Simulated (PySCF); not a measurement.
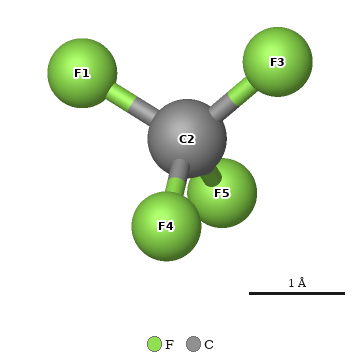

Fig. 1: The input geometry of run 1 (ball-and-stick view, seen at a tilt; atoms are numbered from 1 in the order of the input). Bond lengths as drawn: C–F 1.32 Å.

# CF$_{4}$: one change and its effect

System: CF$_{4}$, SMILES FC(F)(F)F.
Method of run 1: GIAO PBE0/6-31G NMR shielding, non-relativistic, gas phase (PySCF 2.14.0).

The geometry comes from this level: PBE0-D3(BJ)/def2-SVP. Text and figures count atoms from 1; the logs count them from 0 in places.

Input, run 1:
```
{"job": {"kind": "nmr", "xc": "PBE0", "basis": "6-31G", "pop": true}, "charge": 0, "multiplicity": 1}
F     -0.227032     0.157017    -1.286457
C     -0.000280     0.000071     0.000003
F     -0.772034    -0.957360     0.468186
F      1.261721    -0.322970     0.185268
F     -0.262385     1.123238     0.633000
```

The first line tells a small driver script what to run in PySCF; the rest is the geometry in Å.

Launched with:
```bash
OMP_NUM_THREADS=1 python <driver script> task.json out
```

Hardware: 1 CPU thread, shared host.

Output (run 1):
```
coarse grid: 5432 points
cycle   1  E = -436.7159082176  dE =  1.151e+00  |g| = 9.914e-01  |ddm| = 2.232e+00
cycle   2  E = -436.5565297492  dE =  1.594e-01  |g| = 1.448e+00  |ddm| = 1.704e+00
cycle   3  E = -436.9254532237  dE = -3.689e-01  |g| = 2.416e-02  |ddm| = 9.418e-01
cycle   4  E = -436.9255882176  dE = -1.350e-04  |g| = 7.145e-03  |ddm| = 2.829e-02
cycle   5  E = -436.9255981316  dE = -9.914e-06  |g| = 2.820e-04  |ddm| = 5.542e-03
final grid: 57624 points
cycle   6  E = -436.9428986053  dE = -1.031e-05  |g| = 5.400e-03  |ddm| = 1.104e-02
cycle   7  E = -436.9428952800  dE =  3.325e-06  |g| = 7.068e-03  |ddm| = 7.447e-03
cycle   8  E = -436.9429036168  dE = -8.337e-06  |g| = 5.609e-05  |ddm| = 4.232e-03
cycle   9  E = -436.9429036171  dE = -3.552e-10  |g| = 2.859e-05  |ddm| = 4.738e-05
converged SCF energy = -436.9429036171

GIAO shielding tensors (ppm)
atom      isotropic    diamagn.    paramagn.     s11        s22        s33       span
  0 F      256.097     473.087    -216.990    204.979    205.068    358.243    153.264
  1 C       72.803     237.076    -164.273     72.769     72.799     72.842      0.073
  2 F      256.057     473.087    -217.030    204.921    204.930    358.320    153.399
  3 F      256.009     473.091    -217.083    204.847    204.883    358.295    153.448
  4 F      256.122     473.086    -216.964    205.039    205.109    358.218    153.179
```

For run 2 the input was changed thus:
```diff
-"basis": "6-31G"
+"basis": "STO-3G"
```

Predict how the results change.

The total energy of run 2 is 3825.1 kcal/mol higher, which measures the change of settings and not a stability. The HOMO goes from −12.68 to −6.84 eV. The LUMO goes from 4.49 to 10.70 eV. Of all shieldings, the largest change is that of F4, by +143.2 ppm. The SCF takes 8 iterations against 9. The basis functions go from 45 to 25.

Output (run 2):
```
coarse grid: 5432 points
cycle   1  E = -430.6641662674  dE =  1.140e+00  |g| = 8.644e-01  |ddm| = 2.965e+00
cycle   2  E = -430.7273772759  dE = -6.321e-02  |g| = 7.778e-01  |ddm| = 1.999e+00
cycle   3  E = -430.8935983520  dE = -1.662e-01  |g| = 3.629e-03  |ddm| = 9.410e-01
cycle   4  E = -430.8936051996  dE = -6.848e-06  |g| = 3.496e-04  |ddm| = 8.780e-03
final grid: 57624 points
cycle   5  E = -430.8472889329  dE = -1.843e-06  |g| = 1.486e-03  |ddm| = 3.976e-03
cycle   6  E = -430.8472891163  dE = -1.834e-07  |g| = 1.235e-03  |ddm| = 3.144e-03
cycle   7  E = -430.8472895383  dE = -4.220e-07  |g| = 4.435e-06  |ddm| = 1.459e-03
cycle   8  E = -430.8472895383  dE = -8.185e-12  |g| = 5.045e-07  |ddm| = 9.409e-06
converged SCF energy = -430.8472895383

GIAO shielding tensors (ppm)
atom      isotropic    diamagn.    paramagn.     s11        s22        s33       span
  0 F      399.229     454.575     -55.346    368.440    414.609    414.637     46.196
  1 C      137.881     256.415    -118.534    137.867    137.878    137.898      0.031
  2 F      399.172     454.576     -55.404    368.506    414.461    414.547     46.041
  3 F      399.188     454.579     -55.392    368.477    414.523    414.562     46.085
  4 F      399.247     454.574     -55.326    368.422    414.633    414.687     46.266
```

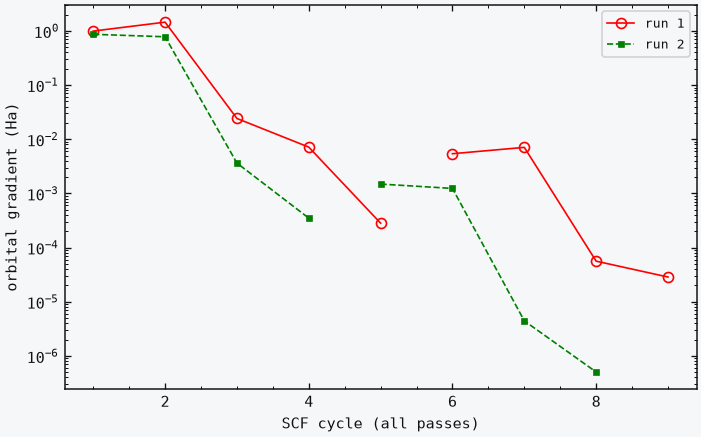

Fig. 2: Convergence of the two runs: orbital gradient against the SCF cycle. A break in a curve parts two SCF passes (coarse and final grid). Run 1 takes 9 cycles in all, and run 2 takes 8.

The two runs side by side:

```tsv
quantity	run 1	run 2
outcome	converged	converged
total energy (hartree)	−436.942904	−430.847290
HOMO (eV)	−12.68	−6.84
LUMO (eV)	4.49	10.70
dipole moment (D)	0.00	0.00
shielding of F1 (ppm)	256.1	399.2
shielding of C2 (ppm)	72.8	137.9
shielding of F3 (ppm)	256.1	399.2
shielding of F4 (ppm)	256.0	399.2
shielding of F5 (ppm)	256.1	399.2
SCF iterations	9	8
basis functions	45	25
wall time (shared host)	3.4 s	1.8 s
```

Hardware for the timed runs behind this: one thread of Arm Neoverse N1. The machines were shared with other jobs.
